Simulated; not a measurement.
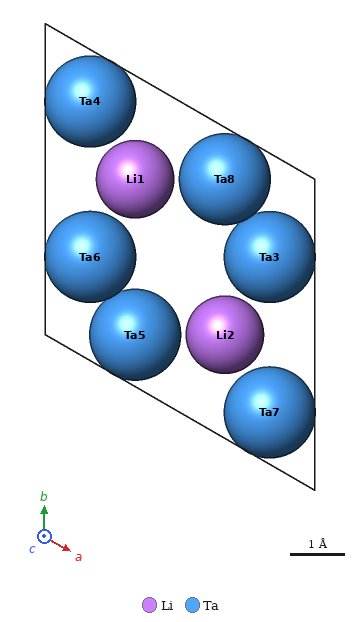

Figure 1. The structure as given in the input (spheres-only view of the cell of the calculation, along the c axis; atoms are numbered from 1 in the order of the input).

# LiTa3: geometry relaxation (part 1 of 2)

- system: LiTa3 (P6₃/mmc, 8 atoms in the cell)
- method: DFT, PBE, plane waves, PAW, no spin polarisation

The structure was made by swapping elements on the sites of another compound; it need not be a known phase. Figures and captions count atoms from 1; the log counts them from 0 in places.

## Input file
```yaml
crystal:
  lattice:
    - [5.7916400209, 0.0, 0.0]
    - [-2.8958200105, 5.0157073877, 0.0]
    - [0.0, 0.0, 4.757603521]
  atoms:
    - { symbol: Li, position: [0.3333333333, 0.6666666667, 0.25] }
    - { symbol: Li, position: [0.6666666667, 0.3333333333, 0.75] }
    - { symbol: Ta, position: [0.8332096009, 0.6664192019, 0.25] }
    - { symbol: Ta, position: [0.1667903991, 0.8332096009, 0.75] }
    - { symbol: Ta, position: [0.3335807981, 0.1667903991, 0.25] }
    - { symbol: Ta, position: [0.1667903991, 0.3335807981, 0.75] }
    - { symbol: Ta, position: [0.8332096009, 0.1667903991, 0.25] }
    - { symbol: Ta, position: [0.6664192019, 0.8332096009, 0.75] }
basis:
  ecutwfc: 420
kpoints:
  mp_grid: { grid: [6, 6, 8] }
hamiltonian:
  xc: pbe
scf:
  occupations: { method: gaussian, width: 0.1 }
  convergence: { dr2_threshold: 1.0e-06 }
output:
  forces: true
  eigenvalues: true
  stress: true
relax:
  adjacent_minimum: "off"
  f_tol: 0.01
  max_steps: 80
  cell: { stress_tol: 0.05 }
```

Hardware: 1 thread of AMD EPYC (Zen 3), 32 GiB of memory available, shared host.

Command:
```bash
dft run input.yaml --threads 1 --pin off --max-ram 2560MiB --backend cpu --events-out ev --progress --plain --runs-dir out
```

## The program's output
```
Warning: scf.convergence.dr2_threshold = 1e-6 eV is looser than this run's default, which is 1e-7 eV or tighter. The error in the forces grows as the threshold's square root, so leave the key out unless less accurate forces are enough
Warning: relax.cell: scf.convergence.dr2_threshold = 1e-6 eV is looser than the 8e-10 eV advised for a relaxation that steers and ends on the stress (1e-10 eV for each atom of the cell: 8). What an SCF threshold leaves in a stress goes as its square root, and in the free energy as the threshold itself, and one threshold admits the most on a small cell: of the crystals measured, under no hybrid functional and no lock of the moments, on runs that ended without the residual-converged pass, on stresses that held no estimate of that error, the worst erred by over 100 MPa in a component at 1e-7 eV an atom and by under 5 at 1e-10. Set scf.convergence.dr2_threshold to 8e-10 eV or tighter. The threshold is an SCF's pass mark: one that does not reach it within its budget of iterations ends unconverged, or closes short of it on a stop that the run arms, and scf.convergence.dr2_threshold's page says what that costs each kind of run
The last accepted step is kept in [file] (removed where the run ends without a failure and the disk answers)
Engine: dft, x86_64-unknown-linux-gnu
Pseudopotentials: kind: paw
Pseudopotential: Li, paw, valence charge 3, recommended cutoff 420 eV (normal), Li.paw
Pseudopotential: Ta, paw, valence charge 13, recommended cutoff 420 eV (normal), Ta.paw
Functional definition: PBE
  parameter kappa = 0.804
  parameter beta = 0.06672455060314922
  exchange = pbe_x(kappa = kappa, mu = beta*pi^2/3)
  correlation = pbe_c(beta = beta)
Crystal: 8 atoms, lattice volume = 138.204 Å³
Basis set: ecut = 420 eV, 2691 PW (Γ), exchange–correlation on 80×80×64 points (8 copies of the dense FFT grid, shifted against one another)
Bands: 51, of which v1, the nominal top of the filled ones, is band 42 counted from 1 (41 counted from 0)
Symmetry: 24 space group operations
Space group: P63/mmc (ITA 194), of the structure as read, at distance tolerance 5.2e-5 Å
k-points: 35 of 288
Non-local potential: Li, projectors of the file, l = 0: 3, l = 1: 2, l = 2: 1
Non-local potential: Ta, projectors of the file, l = 0: 3, l = 1: 2, l = 2: 2, l = 3: 1
PAW form: soft (Blöchl's): semilocal exchange-correlation on the pseudo side does not see the compensation charge
PAW one-centre angular grid: Li, 110 points (default); XC on 64 Gauss nodes
PAW one-centre angular grid: Ta, 590 points (default); XC on 64 Gauss nodes
Initial density: superposition of atomic densities (neutral atoms: chi_scale 0, normalization atom), corrected by the library's trained network
Initial wavefunctions: pseudopotential atomic-orbital guess
Functional: x = pbe(κ = 0.804, μ = 0.2195149727645171), c = pbe(β = 0.06672455060314922)
SCF iter   1: F=—  HF=-60000.060666 eV  |F-HF|=—  |Δ(HF+E_count)|=         —  Δρ=4.15e-3  dr2=1.83e-2  ethr=1.77e-3  ⟨swp⟩=7.4  Hψ=7616  notcnv=0  defer=1
preconditioner: auto → Kerker (q_TF=auto, 2.511 Å⁻¹)  [metal: Δε(μ)=0.029 eV  Ē_g=3.598 eV  σ=0.100 eV  W_gap=0.16  n_scr=32 (ndim 8)  ℏωp=17.9 eV  f_vac=0.000  D(μ)=7.53/eV (n_scr^D=70)]
SCF iter   2: F=—  HF=-60000.060299 eV  |F-HF|=—  |Δ(HF+E_count)|=   3.66e-4  Δρ=2.61e-3  dr2=8.90e-3  ethr=2.18e-5  ⟨swp⟩=1.9  Hψ=2231  notcnv=0
SCF iter   3: F=—  HF=-60000.059619 eV  |F-HF|=—  |Δ(HF+E_count)|=   6.80e-4  Δρ=4.00e-4  dr2=1.87e-4  ethr=1.06e-5  ⟨swp⟩=2.0  Hψ=2251  notcnv=0
SCF iter   4: F=—  HF=-60000.059589 eV  |F-HF|=—  |Δ(HF+E_count)|=   3.05e-5  Δρ=1.77e-4  dr2=4.12e-5  ethr=2.23e-7  ⟨swp⟩=2.3  Hψ=2395  notcnv=0
SCF iter   5: F=—  HF=-60000.059582 eV  |F-HF|=—  |Δ(HF+E_count)|=   6.97e-6  Δρ=2.43e-5  dr2=1.43e-6  ethr=4.90e-8  ⟨swp⟩=2.0  Hψ=2162  notcnv=0
SCF iter   6: F=-60000.059581 eV  HF=-60000.059581 eV  |F-HF|=6.63e-8  |Δ(HF+E_count)|=   3.09e-7  Δρ=6.52e-6  dr2=1.17e-7  ethr=1.19e-9  ⟨swp⟩=9.5  Hψ=6755  notcnv=0
SCF 1 converged in 6 iterations: F = -60000.059581 eV  dr2 = 1.17e-7
  greatest PAW one-centre occupation: 1.000 electrons in one spin orbital (limit 2), on the Li atom at site 1 (counted from 0), in its partial waves of l = 0
relax step   1: F+E_penalty+E_count = -60000.05958122 eV  Δ(F+E_penalty+E_count) = +0.000e0 eV  max|allowed force component| = 2.921e-2 eV/Å  Δτ_max = 0.0000 Å  P = -0.119 GPa  Ω = 138.204 Å³  (6 SCF iters, accepted)
Crystal: 8 atoms, lattice volume = 137.690 Å³
Basis set: ecut = 420 eV, 2703 PW (Γ), exchange–correlation on 80×80×64 points (8 copies of the dense FFT grid, shifted against one another)
Initial density: handed on by an earlier stage of this run
Initial wavefunctions: those handed on with the density
iter 1 solved again at ethr=5.03e-6 eV; its pass at ethr=3.10e-3 eV (dr2=4.23e-3 eV) is discarded
SCF iter   1: F=—  HF=-60000.059604 eV  |F-HF|=—  |Δ(HF+E_count)|=         —  Δρ=1.19e-3  dr2=4.67e-3  ethr=5.03e-6  ⟨swp⟩=2.0  Hψ=7689  notcnv=0
preconditioner: auto → Kerker (q_TF=auto, 2.513 Å⁻¹)  [metal: Δε(μ)=0.011 eV  Ē_g=3.608 eV  σ=0.100 eV  W_gap=0.06  n_scr=26 (ndim 8)  ℏωp=17.9 eV  f_vac=0.000  D(μ)=7.50/eV (n_scr^D=70)]
SCF iter   2: F=—  HF=-60000.058915 eV  |F-HF|=—  |Δ(HF+E_count)|=   6.89e-4  Δρ=6.72e-4  dr2=1.60e-3  ethr=5.03e-6  ⟨swp⟩=1.1  Hψ=1790  notcnv=0
SCF iter   3: F=—  HF=-60000.058561 eV  |F-HF|=—  |Δ(HF+E_count)|=   3.53e-4  Δρ=6.85e-5  dr2=6.82e-6  ethr=1.91e-6  ⟨swp⟩=2.0  Hψ=2324  notcnv=0
SCF iter   4: F=—  HF=-60000.058534 eV  |F-HF|=—  |Δ(HF+E_count)|=   2.72e-5  Δρ=1.28e-5  dr2=3.12e-7  ethr=8.12e-9  ⟨swp⟩=2.8  Hψ=2998  notcnv=0
iter 5 did not close the SCF: its close was put off for the readings that it lacked (scf_convergence_deferred on its scf_iter line)
SCF iter   5: F=-60000.058534 eV  HF=-60000.058534 eV  |F-HF|=1.15e-8  |Δ(HF+E_count)|=   6.74e-8  Δρ=3.58e-6  dr2=2.73e-8  ethr=3.71e-10  ⟨swp⟩=2.1  Hψ=2273  notcnv=0
SCF iter   6: F=-60000.058534 eV  HF=-60000.058534 eV  |F-HF|=5.09e-10  |Δ(HF+E_count)|=   6.59e-9  Δρ=9.00e-7  dr2=1.39e-9  ethr=3.25e-11  ⟨swp⟩=2.3  Hψ=5400  notcnv=0
SCF 2 converged in 6 iterations: F = -60000.058534 eV  dr2 = 1.39e-9
relax step   2: F+E_penalty+E_count = -60000.05853380 eV  Δ(F+E_penalty+E_count) = +1.047e-3 eV  max|allowed force component| = 7.068e-2 eV/Å  Δτ_max = 0.0050 Å  P = +0.247 GPa  Ω = 137.690 Å³  energy of the carried Pulay correction = +1.401e-4 eV  (6 SCF iters, rejected (line search))
Crystal: 8 atoms, lattice volume = 138.065 Å³
iter 1 solved again at ethr=2.47e-6 eV; its pass at ethr=3.10e-3 eV (dr2=2.07e-3 eV) is discarded
SCF iter   1: F=—  HF=-60000.061427 eV  |F-HF|=—  |Δ(HF+E_count)|=         —  Δρ=7.90e-4  dr2=2.35e-3  ethr=2.47e-6  ⟨swp⟩=2.1  Hψ=7577  notcnv=0
preconditioner: auto → Kerker (q_TF=auto, 2.511 Å⁻¹)  [metal: Δε(μ)=0.021 eV  Ē_g=3.601 eV  σ=0.100 eV  W_gap=0.12  n_scr=32 (ndim 8)  ℏωp=17.9 eV  f_vac=0.000  D(μ)=7.66/eV (n_scr^D=70)]
SCF iter   2: F=—  HF=-60000.061090 eV  |F-HF|=—  |Δ(HF+E_count)|=   3.38e-4  Δρ=4.28e-4  dr2=7.16e-4  ethr=2.47e-6  ⟨swp⟩=1.3  Hψ=1809  notcnv=0
SCF iter   3: F=—  HF=-60000.060912 eV  |F-HF|=—  |Δ(HF+E_count)|=   1.78e-4  Δρ=5.81e-5  dr2=1.68e-5  ethr=8.52e-7  ⟨swp⟩=2.0  Hψ=2293  notcnv=0
SCF iter   4: F=—  HF=-60000.060907 eV  |F-HF|=—  |Δ(HF+E_count)|=   4.71e-6  Δρ=2.21e-5  dr2=1.06e-6  ethr=2.00e-8  ⟨swp⟩=2.0  Hψ=2345  notcnv=0
iter 5 did not close the SCF: its close was put off for the readings that it lacked (scf_convergence_deferred on its scf_iter line)
SCF iter   5: F=-60000.060907 eV  HF=-60000.060907 eV  |F-HF|=5.44e-8  |Δ(HF+E_count)|=   1.81e-7  Δρ=5.69e-6  dr2=8.41e-8  ethr=1.26e-9  ⟨swp⟩=2.0  Hψ=2288  notcnv=0
SCF iter   6: F=-60000.060907 eV  HF=-60000.060907 eV  |F-HF|=2.49e-9  |Δ(HF+E_count)|=   2.33e-8  Δρ=1.17e-6  dr2=3.60e-9  ethr=1.00e-10  ⟨swp⟩=2.5  Hψ=5612  notcnv=0
SCF 3 converged in 6 iterations: F = -60000.060907 eV  dr2 = 3.60e-9
relax step   3: F+E_penalty+E_count = -60000.06090700 eV  Δ(F+E_penalty+E_count) = -1.326e-3 eV  max|allowed force component| = 4.433e-5 eV/Å  Δτ_max = 0.0013 Å  P = -0.031 GPa  Ω = 138.065 Å³  energy of the carried Pulay correction = +3.799e-5 eV  (6 SCF iters, accepted)
Initial wavefunctions: pseudopotential atomic-orbital guess (no wavefunctions were taken with the density)
iter 1 solved again at ethr=8.25e-7 eV; its pass at ethr=3.10e-3 eV (dr2=6.93e-4 eV) is discarded
SCF iter   1: F=—  HF=-60000.060873 eV  |F-HF|=—  |Δ(HF+E_count)|=         —  Δρ=6.26e-5  dr2=1.19e-7  ethr=8.25e-7  ⟨swp⟩=3.1  Hψ=11165  notcnv=0
eigensolver tolerance schedule: the retry pair's looser diagonalisation over-reported the residual by 5805.32 of it (diagonalisation noise at an unbounded share of the residual, at the tolerance the schedule requests for it); recorded, not acted on — ethr = c·dr2/N_el stays at c = 1.0e-1
preconditioner: auto → Kerker (q_TF=auto, 2.511 Å⁻¹)  [metal: Δε(μ)=0.021 eV  Ē_g=3.601 eV  σ=0.100 eV  W_gap=0.12  n_scr=32 (ndim 8)  ℏωp=17.9 eV  f_vac=0.000  D(μ)=7.61/eV (n_scr^D=70)]
iter 2 did not close the SCF: its close was put off for the readings that it lacked (scf_convergence_deferred on its scf_iter line)
SCF iter   2: F=-60000.060880 eV  HF=-60000.060876 eV  |F-HF|=4.19e-6  |Δ(HF+E_count)|=   3.48e-6  Δρ=3.17e-5  dr2=3.12e-8  ethr=1.42e-10  ⟨swp⟩=3.1  Hψ=3879  notcnv=0
iter 3 did not close the SCF: its close was put off for the readings that it lacked (scf_convergence_deferred on its scf_iter line)
SCF iter   3: F=-60000.060880 eV  HF=-60000.060880 eV  |F-HF|=1.81e-9  |Δ(HF+E_count)|=   4.19e-6  Δρ=8.84e-7  dr2=4.79e-10  ethr=3.72e-11  ⟨swp⟩=2.0  Hψ=2770  notcnv=0
iter 4 did not close the SCF: its close was put off for the readings that it lacked (scf_convergence_deferred on its scf_iter line)
SCF iter   4: F=-60000.060880 eV  HF=-60000.060880 eV  |F-HF|=8.00e-11  |Δ(HF+E_count)|=   2.03e-9  Δρ=2.61e-7  dr2=1.43e-10  ethr=1.00e-12  ⟨swp⟩=1.7  Hψ=1947  notcnv=0
iter 5 did not close the SCF: its close was put off for the readings that it lacked (scf_convergence_deferred on its scf_iter line)
SCF iter   5: F=-60000.060880 eV  HF=-60000.060880 eV  |F-HF|=3.64e-11  |Δ(HF+E_count)|=  7.28e-12  Δρ=6.03e-8  dr2=5.61e-12  ethr=1.00e-12  ⟨swp⟩=1.1  Hψ=1796  notcnv=0
SCF iter   6: F=-60000.060880 eV  HF=-60000.060880 eV  |F-HF|=1.46e-11  |Δ(HF+E_count)|=  7.28e-12  Δρ=2.17e-8  dr2=4.04e-13  ethr=1.00e-12  ⟨swp⟩=2.3  Hψ=4119  notcnv=0
SCF 4 converged in 6 iterations: F = -60000.060880 eV  dr2 = 4.04e-13
relax step   4: F+E_penalty+E_count = -60000.06088029 eV  Δ(F+E_penalty+E_count) = +2.670e-5 eV  max|allowed force component| = 1.895e-5 eV/Å  Δτ_max = 0.0000 Å  P = -0.031 GPa  Ω = 138.065 Å³  stress off target by 4.73e-2 GPa  SCF on the basis re-selected at this cell (its energy is not comparable with the rows above)  (6 SCF iters)
```

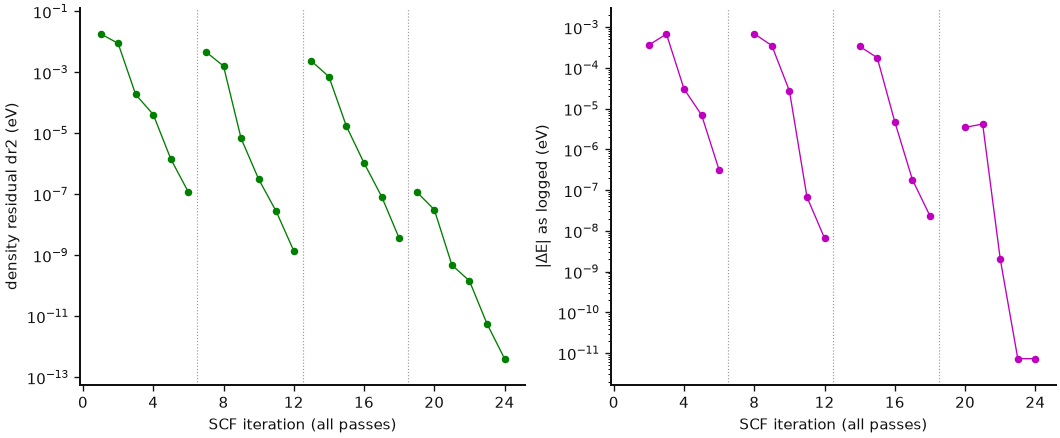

Figure 2. Convergence of the self-consistent field: density residual dr2 and size of the energy change against the SCF iteration. The dotted lines part the SCF passes of the relaxation: geometry steps, rejected trials and re-solves on a re-selected basis. The passes take 6, 6, 6 and 6 iterations.

Run time: the run behind this (8 atoms in its input) took 62 s of wall time on one thread of AMD EPYC 7R43 (Zen 3). The machine was shared with other jobs. The program was a development build.
